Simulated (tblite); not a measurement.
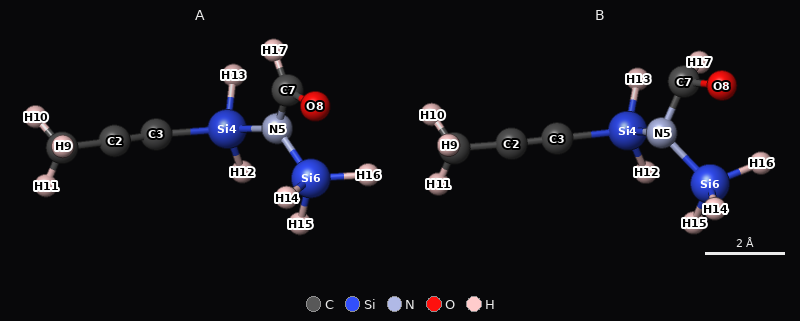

Two geometries of C$_{4}$H$_{9}$NOSi$_{2}$ (charge −1, multiplicity 2), drawn at one scale. One is the start of a relaxation, the other its converged end. Style: ball-and-stick. Shown face on.

Theory: tblite, GFN2-xTB geometry optimisation, gas phase. 

> Which geometry has the lower energy?

Structure A is the relaxed one. Over 114 geometry steps the energy falls by 40.1 kcal/mol. The atom that moves furthest after the best rigid fit is an H atom (1.00 Å). By element the largest moves are H 1.00 Å, N 0.85 Å, O 0.56 Å, C 0.45 Å, Si 0.39 Å. Among the contacts that change: O–Si 2.817 → 2.079 Å, C–Si 2.699 → 2.323 Å, Si–Si 2.930 → 3.253 Å, C–N 1.449 → 1.336 Å. Bond angles that change, for instance: Si–N–Si 110.5° → 134.2°, C–Si–N 107.3° → 126.9°, Si–N–C 107.9° → 126.7°. The run took 1.1 s on 1 thread of Arm Neoverse V1 (shared host).
